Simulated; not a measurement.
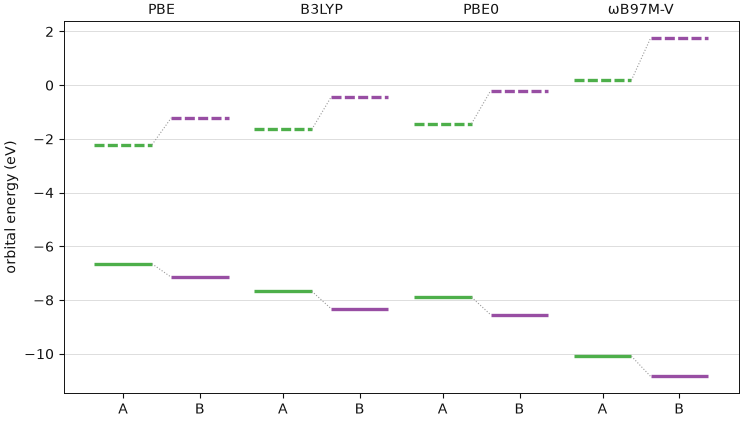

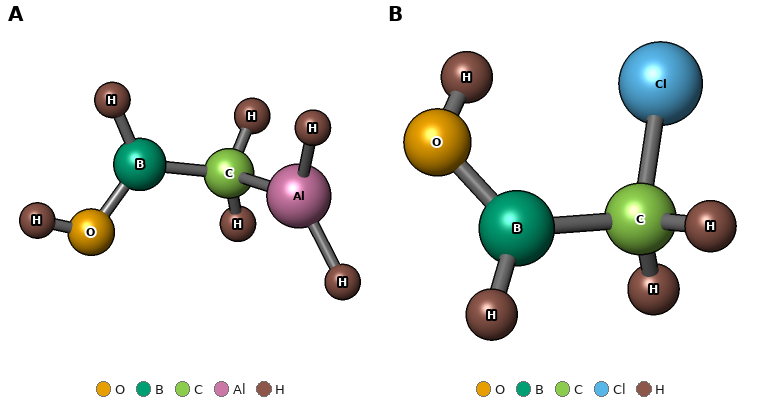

One change: A, CH₆AlBO (SMILES OB[CH2][AlH2]), becomes B, CH₄BClO (SMILES OBCCl). AlH₂ on C is replaced by Cl. HOMO (solid) and LUMO (dashed) computed in def2-TZVPP at PBE0-D4/def2-TZVP geometries, both minima by their frequencies, gas phase. Empty levels above zero depend strongly on the basis.

Question: What does the change do to HOMO and LUMO?

Answer: PBE: the HOMO falls by 0.50 eV, the LUMO rises by 1.00 eV, and the separation goes from 4.43 to 5.93 eV. B3LYP: the HOMO falls by 0.65 eV, the LUMO rises by 1.20 eV, and the separation goes from 6.02 to 7.87 eV. PBE0: the HOMO falls by 0.66 eV, the LUMO rises by 1.23 eV, and the separation goes from 6.46 to 8.35 eV. ωB97M-V: the HOMO falls by 0.75 eV, the LUMO rises by 1.57 eV, and the separation goes from 10.27 to 12.59 eV.

Question: Do the functionals agree on the effect?

Answer: They agree on the direction for both levels; the HOMO shift lies between −0.75 and −0.50 eV and the LUMO shift between 1.00 and 1.57 eV, while the separations themselves differ by up to 6.7 eV between functionals.

Caveats: one conformer of each flexible molecule.
